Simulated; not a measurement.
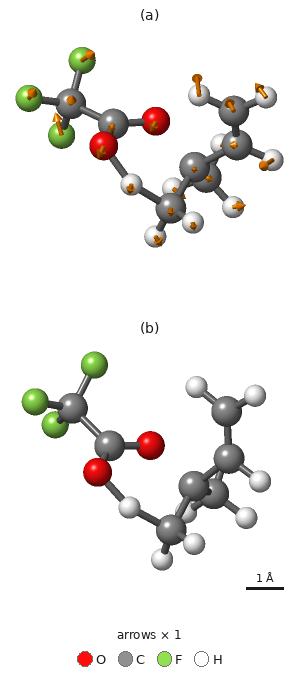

The structure of C$_{7}$H$_{9}$F$_{3}$O$_{2}$ before (top) and after (bottom) a constrained relaxation, at one scale. The orange arrows give the displacements, at their true length.

The picture is a ball-and-stick view, seen from a free direction.

The reaction that was planned forms O1–H13 and breaks O7–C8, C12–H13 (atoms numbered from 1 in input order).

Method: RKS PBE0-D4/def2-SVP.

Input file:
```yaml
crystal:
  periodic: [false, false, false]
  atoms:
    - {symbol: O, position_ang: [-0.258500, 1.639800, -1.341400]}
    - {symbol: C, position_ang: [-0.701400, 1.444200, -0.208200]}
    - {symbol: C, position_ang: [-1.112800, 2.656200, 0.683600]}
    - {symbol: F, position_ang: [-1.349200, 3.751700, -0.034000]}
    - {symbol: F, position_ang: [-0.125500, 2.948300, 1.550600]}
    - {symbol: F, position_ang: [-2.203500, 2.393300, 1.404900]}
    - {symbol: O, position_ang: [-0.707300, 0.328700, 0.405400]}
    - {symbol: C, position_ang: [0.492800, -0.752300, 0.079500]}
    - {symbol: C, position_ang: [0.969100, -0.990000, 1.501600]}
    - {symbol: C, position_ang: [-0.213600, -1.935500, -0.500300]}
    - {symbol: C, position_ang: [-1.256600, -1.887700, -1.307500]}
    - {symbol: C, position_ang: [1.493800, -0.164400, -0.837000]}
    - {symbol: H, position_ang: [0.780200, 0.876800, -1.414200]}
    - {symbol: H, position_ang: [1.347400, -0.067400, 1.937700]}
    - {symbol: H, position_ang: [1.770400, -1.725600, 1.483400]}
    - {symbol: H, position_ang: [0.153600, -1.362800, 2.117100]}
    - {symbol: H, position_ang: [0.228200, -2.883300, -0.221400]}
    - {symbol: H, position_ang: [-1.700100, -2.784500, -1.704700]}
    - {symbol: H, position_ang: [-1.717800, -0.958200, -1.594200]}
    - {symbol: H, position_ang: [1.764700, -0.810100, -1.658900]}
    - {symbol: H, position_ang: [2.346100, 0.282900, -0.342200]}
basis:
  gaussian: {orbitals: def2-SVP}
hamiltonian: {xc: pbe0, dispersion: d4}
relax: {f_tol: 0.08, max_steps: 120, escape_saddle: false, constraints: [{distance: [0, 12]}, {distance: [6, 7]}, {distance: [11, 12]}]}
```

### What changed between the two?

The optimiser took 13 steps. The atom that moves furthest after the best rigid fit is H19 (1.19 Å). Largest moves by element: H 1.19 Å, F 0.74 Å, C 0.59 Å, O 0.42 Å. Among the contacts that change: C11–H18 1.076 → 1.093 Å, C10–H17 1.082 → 1.098 Å, C2–C3 1.560 → 1.545 Å, C3–F5 1.346 → 1.331 Å. Among the angles between lasting bonds that change: H13–C12–H21 106.6° → 112.5°, H13–C12–H20 105.1° → 109.3°, C8–C12–H13 102.0° → 99.0°. Among other motions, groups turn about C8–C10 by about 35°, O1–C2 by about 25°.

Timing: the PBE0-D4/def2-SVP run behind this (21 atoms in its input) took 11 s on one NVIDIA H100 GPU, with 11 threads (processor not recorded). The program was a development build.
